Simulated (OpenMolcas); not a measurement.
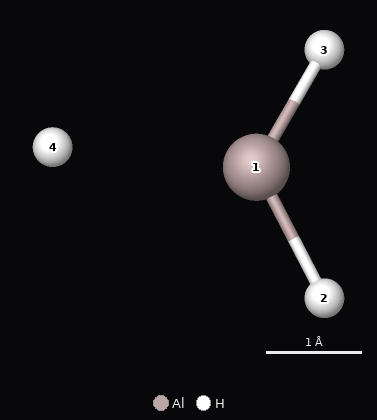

The input geometry (ball-and-stick view, seen at a tilt; atoms are numbered from 1 in the order of the input). Sticks mark near contacts. Bond lengths as drawn: Al–H 1.55 Å.

## Single-point calculation of AlH3

System: AlH3.
Method: CASSCF/3-21G (OpenMolcas 26.06).

A bond length was changed on purpose from its optimised value.

Input:
```
&GATEWAY
 BASLIB=$CurrDir
 COORD
 4
 angstrom
 Al       0.401419       0.664652      -0.002210
 H        1.954079       0.634152       0.012380
 H       -0.348381       2.024512      -0.021350
 H       -0.802830      -1.329300       0.004480
 BASIS=3-21G
 GROUP=NoSym

&SEWARD

&RASSCF
 FILEORB=$CurrDir/step1.ScfOrb
 SPIN=1
 NACTEL=6 0 0
 INACTIVE=5
 RAS2=7
 ORBLISTING=Nothing
 ORBAPPEAR=Compact
```

Run on 1 thread of Intel Xeon (Granite Rapids), 64 GiB of memory available, shared host.

Run as:
```bash
export MOLCAS_MEM=1860
pymolcas step2.input > step2.log
```

What the program printed:
```
--- Start Module: gateway ---

                                              &GATEWAY

                       available to each process: 1.9 GB of memory, 1 thread

 Basis Set     1 Label: AL.3-21G
 Basis set is read from library:.
 basistype.tbl is not found

 Basis Set     2 Label: H.3-21G
 Basis set is read from library:.
 basistype.tbl is not found

++    Symmetry information:
      ---------------------

                    Character Table for C1

                             E
                    a        1  x, y, xy, Rz, z, xz, Ry, yz, Rx, I
--

++    Basis set information:
      ----------------------

      Basis set label: AL.3-21G.........

      Electronic valence basis set:
      ------------------
      Associated Effective Charge  13.000000 au
      Associated Actual Charge     13.000000 au
      Nuclear Model: Point charge

      Shell  nPrim  nBasis  Cartesian Spherical Contaminant
         s       9       4        X
         p       6       3        X

      Basis set label: H.3-21G.........

      Electronic valence basis set:
      ------------------
      Associated Effective Charge   1.000000 au
      Associated Actual Charge      1.000000 au
      Nuclear Model: Point charge

      Shell  nPrim  nBasis  Cartesian Spherical Contaminant
         s       3       2        X
--

++    Molecular structure info:
      -------------------------

                    ************************************************
                    **** Cartesian Coordinates / bohr, angstrom ****
                    ************************************************

     Center  Label                x              y              z                     x              y              z
        1      AL1              0.758572       1.256010      -0.004176              0.401419       0.664652      -0.002210
        2      H2               3.692674       1.198374       0.023395              1.954079       0.634152       0.012380
        3      H3              -0.658345       3.825773      -0.040346             -0.348381       2.024512      -0.021350
        4      H4              -1.517129      -2.512013       0.008466             -0.802830      -1.329300       0.004480

                    ***************************************
                    *    InterNuclear Distances / bohr    *
                    ***************************************

               1 AL1           2 H2            3 H3            4 H4
    1 AL1      0.000000
    2 H2       2.934798        0.000000
    3 H3       2.934730        5.083174        0.000000
    4 H4       4.401928        6.396033        6.395891        0.000000

                    *******************************************
                    *    InterNuclear Distances / angstrom    *
                    *******************************************

               1 AL1           2 H2            3 H3            4 H4
    1 AL1      0.000000
    2 H2       1.553028        0.000000
    3 H3       1.552992        2.689900        0.000000
    4 H4       2.329400        3.384635        3.384560        0.000000

                    **************************************
                    *    Valence Bond Angles / degree    *
                    **************************************
                          Atom centers                 Phi
                      2 H2       1 AL1      3 H3       120.00
--

            Nuclear Potential Energy             12.32199116 au

--- Stop Module: gateway /rc=_RC_ALL_IS_WELL_ ---

--- Start Module: seward ---

                                              &SEWARD

                       available to each process: 1.9 GB of memory, 1 thread

               SEWARD will generate:
                  Multipole Moment integrals up to order  2
                  Kinetic Energy integrals
                  Nuclear Attraction integrals (point charge)
                  One-Electron Hamiltonian integrals
                  Velocity integrals
                  Orbital angular momentum around (  0.7331   1.2138  -0.0040 )
                  Velocity quadrupole around (  0.7331   1.2138  -0.0040 )
                  Two-Electron Repulsion integrals

                   Integrals are discarded if absolute value <: 1.00E-14
                   Integral cutoff threshold is set to       <: 1.00E-16

            Nuclear Potential Energy             12.32199116 au

      Basis set specifications :
      Symmetry species         a
      Basis functions           19

--- Stop Module: seward /rc=_RC_ALL_IS_WELL_ ---

--- Start Module: rasscf ---

                                              &RASSCF

                       available to each process: 1.9 GB of memory, 1 thread

      Header of the ONEINT file:
      --------------------------

      OrdInt status: non-squared

      Cartesian coordinates in angstrom:
      -----------------------------------------------------
      No.  Label        X            Y            Z
      -----------------------------------------------------
       1   AL1        0.40141900   0.66465200  -0.00221000
       2   H2         1.95407900   0.63415200   0.01238000
       3   H3        -0.34838100   2.02451200  -0.02135000
       4   H4        -0.80283000  -1.32930000   0.00448000
      -----------------------------------------------------
      Nuclear repulsion energy =   12.32199116

++    Wave function specifications:
      -----------------------------

      Number of closed shell electrons          10
      Number of electrons in active shells       6
      Max number of holes in RAS1 space          0
      Max nr of electrons in RAS3 space          0
      Number of inactive orbitals                5
      Number of active orbitals                  7
      Number of secondary orbitals               7
      Spin quantum number                      0.0
      State symmetry                             1
--

++    Orbital specifications:
      -----------------------

      Symmetry species                           1
                                                 a
      Frozen orbitals                            0
      Inactive orbitals                          5
      Active orbitals                            7
      RAS1 orbitals                              0
      RAS2 orbitals                              7
      RAS3 orbitals                              0
      Secondary orbitals                         7
      Deleted orbitals                           0
      Number of basis functions                 19
--

++    CI expansion specifications:
      ----------------------------

      Number of CSFs                           490
      Number of spin combinations              630
      Number of determinants                  1225
      Number of root(s) required                 1
      Root chosen for geometry opt.              1
      CI root used                               1

      highest root included in the CI            1
      max. size of the explicit Hamiltonian    200
--

++    Optimization specifications:
      ----------------------------

      RASSCF algorithm: Conventional
      Maximum number of macro iterations       200
      Maximum number of SX iterations          100
      Threshold for RASSCF energy            1.000E-08
      Threshold for max MO rotation          1.000E-01
      Threshold for max BLB element          1.000E-04
      Level shift parameter                  5.000E-01
      Make Quasi-Newton update
--

      The MO-coefficients are taken from the file:
      step1.ScfOrb
      Title: SCF orbitals

      Total molecular charge    0.00

      ************************************************************************************************************************
      *                                            Wave function control section                                             *
      ************************************************************************************************************************

                                         RASSCF iterations: Energy and convergence statistics
                                         ----------------------------------------------------

          iter iter root      energy       change     param      element    value   shift minimum  type update hh:mm:ss
 Nr of preliminary CI iterations:   3
        1   1   33    1  -242.24894370    0.00E+00   3.89E-01*   8  17 1  2.49E-02*  0.00   0.00    SX    NO    0:00:00
        2   4    7    1  -242.27841753   -2.95E-02*  1.17E-01*   8  17 1  1.74E-02*  0.00   0.00    SX    NO    0:00:00
        3   3    8    1  -242.28198441   -3.57E-03* -5.28E-02    8  17 1  4.22E-03*  0.00   0.00    SX    NO    0:00:00
        4   3    8    1  -242.28259952   -6.15E-04* -2.89E-02    6  13 1 -1.63E-03*  0.00   0.00    SX    NO    0:00:00
        5   3    7    1  -242.28273895   -1.39E-04* -2.76E-02    7  19 1 -1.25E-03*  0.00   2.05    LS   YES    0:00:00
        6   3    7    1  -242.28278774   -4.88E-05* -7.77E-03    7  19 1 -1.49E-03*  0.00   1.10    QN   YES    0:00:00
        7   3    7    1  -242.28279479   -7.04E-06* -6.27E-03    7  19 1 -5.35E-04*  0.00   1.82    LS   YES    0:00:00
        8   3    6    1  -242.28279656   -1.77E-06*  2.21E-03    7  19 1  2.35E-04*  0.00   1.01    QN   YES    0:00:00
        9   4    6    1  -242.28279715   -5.96E-07*  9.39E-04    7  19 1  1.88E-04*  0.00   1.43    LS   YES    0:00:00
       10   3    6    1  -242.28279721   -5.90E-08* -6.46E-04    7  19 1  1.68E-04*  0.00   1.01    QN   YES    0:00:00
       11   3    5    1  -242.28279726   -5.26E-08* -3.06E-04    7  19 1  5.62E-05   0.00   1.52    QN   YES    0:00:00
       12   3    4    1  -242.28279727   -7.78E-09  -2.36E-05    8  18 1 -5.64E-06   0.00   1.03    QN   YES    0:00:00
      Convergence after 12 iterations
       13   1    4    1  -242.28279727   -9.38E-11  -2.36E-05    7  19 1 -1.74E-06   0.00   1.03    QN   YES    0:00:00

      ************************************************************************************************************************
                                                      Wave function printout:
                       occupation of active orbitals, and spin coupling of open shells (u,d: Spin up or down)
      ************************************************************************************************************************

      Note: transformation to natural orbitals
      has been made, which may change the order of the CSFs.

      printout of CI-coefficients larger than  0.05 for root  1
      energy=    -242.282797
      conf/sym  1111111     Coeff  Weight
             1  2220000  -0.95973 0.92108
            16  2200200   0.22153 0.04908
            49  2020020   0.05003 0.00250
            53  2020002   0.06043 0.00365
            58  ud20ud0  -0.05482 0.00301
            62  ud200ud  -0.07597 0.00577

      Natural orbitals and occupation numbers for root  1
      sym 1:   1.976207   1.969800   1.892851   0.007255   0.110025   0.018295   0.025568

      ************************************************************************************************************************
      *                                                    Final results                                                     *
      ************************************************************************************************************************

++    Final optimization conditions:
      ------------------------------

      Average CI energy                            -242.28279727
      RASSCF energy for state  1                   -242.28279727
      Super-CI energy                                -0.00000000
      RASSCF energy change                            0.00000000
      Max change in MO coefficients               3.362E-05
      Max non-diagonal density matrix element    -2.356E-05
      Maximum BLB matrix element                 -1.742E-06
      (orbital pair   7,  19 in symmetry   1)
      Norm of electronic gradient            3.269E-06
--

      Final state energy(ies):
      ------------------------

::    RASSCF root number  1 Total energy:   -242.28279727
      Von Neumann Entropy (Root   1) =  0.51580

      Mulliken population analysis for root number:  1
      -----------------------------------------------

++    Molecular charges:
      ------------------

      Mulliken charges per centre
      ---------------------------

                AL1     H2      H3      H4
      Total   12.4623  1.2115  1.2116  1.1146

      N-E      0.5377 -0.2115 -0.2116 -0.1146

      Total electronic charge=   16.000000

      Total            charge=   -0.000000
--

      Expectation values of various properties for root number:  1
      -----------------------------------------------------------

++    Molecular properties:
      ---------------------

      Charge (e):
                      =   -0.0000
      Dipole Moment (debye):
      Origin of the operator (angstrom)=    0.3879    0.6423   -0.0021
                   X=  5.3574E-01               Y=  8.8705E-01               Z= -2.8600E-03           Total=  1.0363E+00
      Quadrupole Moment (debye*angstrom):
      Origin of the operator (angstrom)=    0.3879    0.6423   -0.0021
                  XX= -1.9677E+01              XY= -8.4492E-01              XZ= -5.7972E-02              YY= -2.0565E+01
                  YZ=  6.3691E-02              ZZ= -1.2585E+01
      In traceless form (debye*angstrom)
                  XX= -3.1021E+00              XY= -1.2674E+00              XZ= -8.6958E-02              YY= -4.4340E+00
                  YZ=  9.5536E-02              ZZ=  7.5361E+00
--

      Average orbitals are written to the RASORB file
      Natural orbitals for root   1 are written to the RASORB.1 file
      Spin density orbitals for root   1 are written to the SPDORB.1 file

--- Stop Module: rasscf /rc=_RC_ALL_IS_WELL_ ---

.##################.
.# Happy landing! #.
.##################.

    Timing: Wall=1.11 User=0.85 System=0.25
```

Summary:

```json
{"quantity": "outcome", "value": "converged"}
{"quantity": "total energy", "value": "−242.282797 hartree"}
{"quantity": "CASSCF energy", "value": "−242.282797 hartree"}
{"quantity": "basis functions", "value": "19"}
{"quantity": "wall time", "value": "1.3 s"}
{"quantity": "peak memory", "value": "0.37 GiB"}
```

Notes:

Also noted for this run: an active orbital turned away from the chosen space.
